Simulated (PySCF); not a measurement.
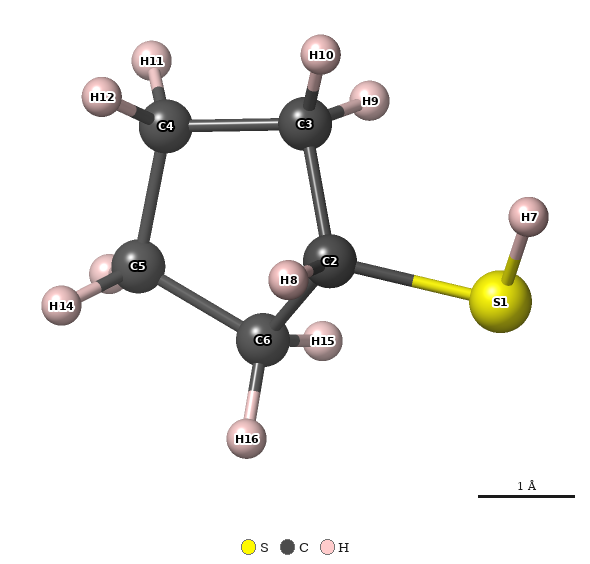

Fig. 1: The starting structure (ball-and-stick view, seen at a tilt; atoms are numbered from 1 in the order of the input).

# C$_{5}$H$_{10}$S: geometry relaxation

The run: geometry relaxation of C$_{5}$H$_{10}$S, SMILES SC1CCCC1. Method and program: PBE0-D3(BJ)/def2-SVP geometry optimisation from a GFN2-xTB Hessian, gas phase (PySCF 2.14.0).

## Input file
```
{"job": {"kind": "geom", "xc": "PBE0", "basis": "def2-SVP", "d3": "d3bj", "grid": 1, "maxiter": 40}, "charge": 0, "multiplicity": 1}
S      1.815870    -1.497297    -1.349611
C      0.720708    -0.723299    -0.101162
C      0.836973     0.795226    -0.051928
C     -0.456578     1.236557     0.643382
C     -1.479022     0.108416     0.391765
C     -0.745989    -0.943662    -0.447858
H      2.955988    -1.093700    -0.793429
H      0.963701    -1.171951     0.865064
H      0.871790     1.180225    -1.072553
H      1.730524     1.131723     0.473147
H     -0.804681     2.191635     0.253247
H     -0.284371     1.358334     1.712931
H     -2.365613     0.473980    -0.123583
H     -1.800922    -0.326014     1.338341
H     -0.889195    -0.752165    -1.512925
H     -1.076779    -1.959063    -0.236240
```

The first line tells a small driver script what to run in PySCF; the rest is the geometry in Å.

Run on 1 CPU thread, shared host.

Command:
```bash
OMP_NUM_THREADS=1 python <driver script> task.json out
```

## The program's output
```
step      E/eV     max force
  0    -16166.70565   0.7670
  1    -16166.74366   0.1782
  2    -16166.74531   0.0171
```

## Trajectory as extended XYZ (Å, eV, eV/Å), 3 frames, from step=0 to step=2
```
16
Properties=species:S:1:pos:R:3:forces:R:3 step=0 energy=-16166.70565
S     1.8159   -1.4973   -1.3496   -0.5480  -0.1920  -0.1030
C     0.7207   -0.7233   -0.1012    0.2980   0.0970  -0.7000
C     0.8370    0.7952   -0.0519   -0.4090  -0.2020   0.3520
C    -0.4566    1.2366    0.6434    0.0920  -0.2570  -0.1690
C    -1.4790    0.1084    0.3918    0.3540   0.0040  -0.1700
C    -0.7460   -0.9437   -0.4479    0.1530   0.1650   0.4030
H     2.9560   -1.0937   -0.7934    0.4810   0.1410   0.1930
H     0.9637   -1.1720    0.8651   -0.0390  -0.0720   0.3420
H     0.8718    1.1802   -1.0726    0.0840   0.0670  -0.3360
H     1.7305    1.1317    0.4731    0.3540   0.1390   0.0910
H    -0.8047    2.1916    0.2532   -0.1030   0.3790  -0.0340
H    -0.2844    1.3583    1.7129    0.0100   0.1210   0.3490
H    -2.3656    0.4740   -0.1236   -0.3740   0.0780  -0.1040
H    -1.8009   -0.3260    1.3383   -0.1820  -0.1260   0.2880
H    -0.8892   -0.7522   -1.5129   -0.0400   0.0370  -0.3820
H    -1.0768   -1.9591   -0.2362   -0.1300  -0.3770  -0.0210
16
Properties=species:S:1:pos:R:3:forces:R:3 step=1 energy=-16166.74366
S     1.8158   -1.5452   -1.3143    0.1420   0.0790   0.0610
C     0.7330   -0.7067   -0.1177    0.0080  -0.0720   0.1500
C     0.8255    0.8144   -0.0717    0.1390   0.0410  -0.0390
C    -0.4559    1.2348    0.6585   -0.0160   0.1140   0.0220
C    -1.4761    0.1020    0.3928   -0.1060  -0.0070   0.0310
C    -0.7370   -0.9358   -0.4609   -0.0150  -0.0800  -0.0660
H     2.9949   -1.1681   -0.7575   -0.1600  -0.0440  -0.0650
H     0.9367   -1.1235    0.8879   -0.0190   0.0370  -0.1110
H     0.8332    1.1906   -1.1096   -0.0050  -0.0120   0.0450
H     1.7483    1.1759    0.4128   -0.0660  -0.0210  -0.0300
H    -0.8166    2.2171    0.3124    0.0250  -0.0630   0.0230
H    -0.2689    1.3375    1.7398    0.0010  -0.0090  -0.0410
H    -2.3868    0.4647   -0.1088    0.0360  -0.0140   0.0140
H    -1.8056   -0.3487    1.3430    0.0140   0.0130  -0.0340
H    -0.8825   -0.7287   -1.5366    0.0100  -0.0050   0.0410
H    -1.0657   -1.9714   -0.2815    0.0160   0.0420   0.0000
16
Properties=species:S:1:pos:R:3:forces:R:3 step=2 energy=-16166.74531
S     1.8124   -1.5356   -1.3220    0.0050   0.0020  -0.0040
C     0.7321   -0.7132   -0.1125   -0.0100   0.0010   0.0060
C     0.8313    0.8081   -0.0633    0.0000  -0.0010  -0.0160
C    -0.4552    1.2368    0.6552   -0.0020   0.0020   0.0100
C    -1.4786    0.1045    0.3905   -0.0120  -0.0020   0.0110
C    -0.7385   -0.9412   -0.4552    0.0000   0.0020  -0.0170
H     2.9828   -1.1353   -0.7804    0.0080  -0.0060  -0.0010
H     0.9407   -1.1367    0.8849    0.0000   0.0010   0.0050
H     0.8495    1.1851   -1.0993   -0.0010  -0.0020   0.0040
H     1.7485    1.1639    0.4301    0.0070   0.0010   0.0010
H    -0.8097    2.2156    0.3005   -0.0010   0.0040   0.0010
H    -0.2747    1.3450    1.7360   -0.0020  -0.0020  -0.0030
H    -2.3843    0.4670   -0.1177    0.0020  -0.0010   0.0010
H    -1.8130   -0.3399    1.3407    0.0010   0.0030  -0.0050
H    -0.8823   -0.7414   -1.5314    0.0020  -0.0010   0.0070
H    -1.0686   -1.9735   -0.2676    0.0010   0.0000  -0.0010
```

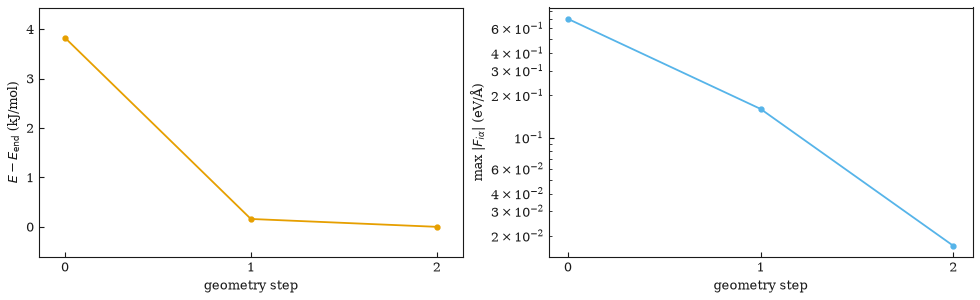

Fig. 2: Progress of the relaxation, step by step (steps are counted from 0).

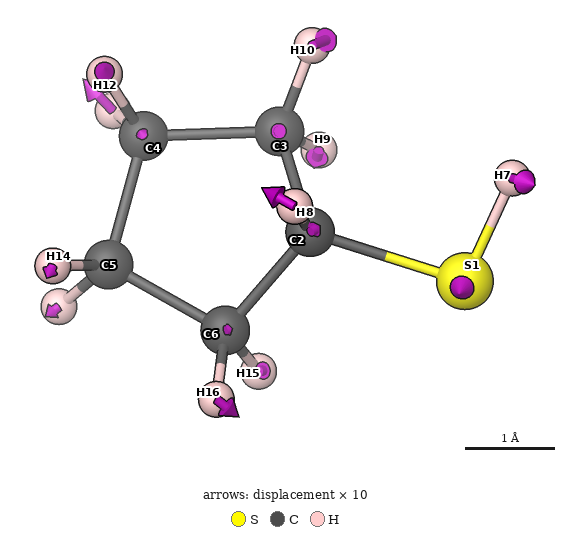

Fig. 3: The starting structure with the displacements as pink arrows, magnified 10 times (ball-and-stick view, seen at a tilt). The two geometries are laid on each other by the best rigid fit. Over 2 geometry steps the energy falls by 3.83 kJ/mol. Largest force component: 0.7 eV/Å at the start, 0.017 eV/Å at the end. The largest move after the best rigid fit is that of H10, 0.057 Å. Largest moves by element: H 0.057 Å, S 0.047 Å, C 0.019 Å. Distances before and after: S1–H7 1.331 → 1.350 Å, S1–C2 1.832 → 1.818 Å, C2–H8 1.093 → 1.103 Å, C4–C5 1.543 → 1.549 Å. Among the angles that change: S1–C2–C3 113.4° → 115.7°. (Atoms are counted from 1 in the order of the input.)

## Key numbers

| quantity | value |
| --- | --- |
| outcome | converged |
| total energy | −594.116937 hartree |
| wall time | 22 s |
| peak memory | 0.65 GiB |

Hardware: one thread of Arm Neoverse V1. The machine was shared with other jobs.
